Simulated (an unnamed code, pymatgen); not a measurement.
**From a powder pattern to the unit cell**

Radiation: Cu Kα1 X-rays, λ = 1.54056 Å. One phase. It contains Ba, Sn, Sc and H.

Simulated with pymatgen: kinematic powder X-ray diffraction, neutral independent atoms without anomalous dispersion, Lorentz-polarisation factor of an unpolarised beam without monochromator; no thermal factor. The library's third form-factor coefficient of Sn was corrected from 2.118 to 2.78. Listed are all lines between 10° and 65°, the first 14.

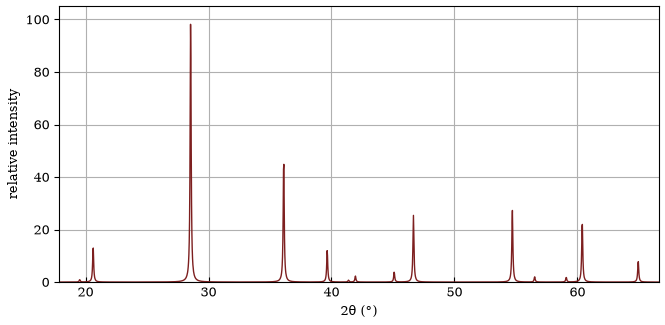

2θ in degrees (relative intensity): 19.528 (0.9), 20.619 (14), 28.547 (100), 36.115 (47), 39.654 (12), 41.383 (0.7), 41.946 (2.3), 45.101 (3.8), 46.665 (25), 54.708 (28), 56.522 (2.0), 59.090 (1.8), 60.390 (23), 64.944 (8.1)

Q: What are the crystal system, the lattice parameters and the possible space groups?

A cell with hexagonal axes accounts for every line: 1/d² = 4(h² + hk + k²)/(3a²) + l²/c². Least squares over the listed lines gives 4/(3a²) = 0.053979 and 1/c² = 0.048474 Å⁻².

```
2θ (°)  1/d² obs  hkl  1/d² calc
19.528   0.04847  001    0.04847
20.619   0.05398  100    0.05398
28.547   0.10245  101    0.10245
36.115   0.16194  110    0.16194
39.654   0.19389  002    0.19389
41.383   0.21042  111    0.21041
41.946   0.21592  200    0.21592
45.101   0.24787  102    0.24787
46.665   0.26439  201    0.26439
54.708   0.35584  112    0.35583
56.522   0.37785  210    0.37785
59.090   0.40981  202    0.40981
60.390   0.42633  211    0.42633
64.944   0.48581  300    0.48581
```

Cell: a = 4.9700 Å, c = 4.5420 Å; volume 97.2 Å³.

In the true structure no condition holds for general hkl: the lattice is primitive. The space group sets no further condition on zones or rows. Absences alone leave P3, P-3, P312, P321, P3m1, P31m, P-31m, P-3m1, P6, P-6, P6/m, P622, P6mm, P-6m2, P-62m and P6/mmm; intensities must choose among them.

The lines alone don't give the cell's content. In the model, 1 formula unit of BaScSnH fills the cell, 24.3 Å³ a site, density 5.16 g/cm³.

The pattern was computed from this structure, BaScSnH, P-6m2 (no. 187):

```csv
site,atom,x,y,z
1b,Ba,0,0,1/2
1c,Sn,1/3,2/3,0
1e,Sc,2/3,1/3,0
1f,H,2/3,1/3,1/2
```

A made-up structure: cell and coordinates come from a PBEsol relaxation of a made-up starting structure.

Wall times of the underlying runs (BaScSnH), all on 4 threads of Arm Neoverse V2, shared host:

| program | run | level | atoms | k-mesh | cutoff | wall time |
| --- | --- | --- | --- | --- | --- | --- |
| pymatgen | X-ray powder pattern | – | – | – | – | 1.2 s |
| unnamed code | cell relaxation | PBEsol | 4 | 7×7×5 | 420 eV | 18 s |

[Logs are printed without paths, hosts, clocks, repeated set-up lines and the standing remarks that a program may print on its own settings, such as how far it seeks lower states.]

[A formula made up here can match a known compound.]
